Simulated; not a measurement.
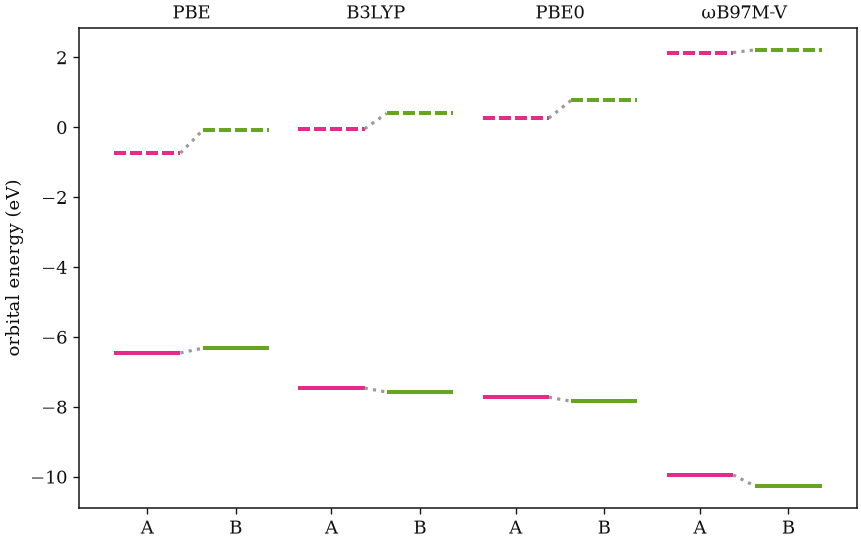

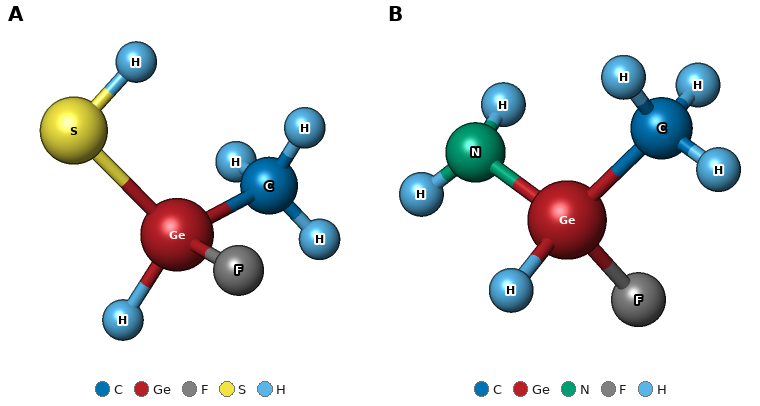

One change: A, CH₅FGeS (SMILES [CH3][Ge@@H]([F])[SH]), becomes B, CH₆FGeN (SMILES [CH3][Ge@@H]([NH2])[F]). SH on Ge is replaced by NH₂. HOMO (solid) and LUMO (dashed) computed in def2-TZVPP at PBE0-D4/def2-TZVP geometries, both minima by their frequencies, gas phase. Empty levels above zero depend strongly on the basis.

Q: What does the change do to HOMO and LUMO?

A: PBE: the HOMO rises by 0.14 eV, the LUMO rises by 0.65 eV, and the separation goes from 5.72 to 6.24 eV. B3LYP: the HOMO falls by 0.11 eV, the LUMO rises by 0.44 eV, and the separation goes from 7.42 to 7.98 eV. PBE0: the HOMO falls by 0.11 eV, the LUMO rises by 0.50 eV, and the separation goes from 7.99 to 8.61 eV. ωB97M-V: the HOMO falls by 0.32 eV, the LUMO rises by 0.08 eV, and the separation goes from 12.09 to 12.49 eV.

Q: Do the functionals agree on the effect?

A: Not on every direction; the HOMO shift lies between −0.32 and 0.14 eV and the LUMO shift between 0.08 and 0.65 eV, while the separations themselves differ by up to 6.4 eV between functionals.
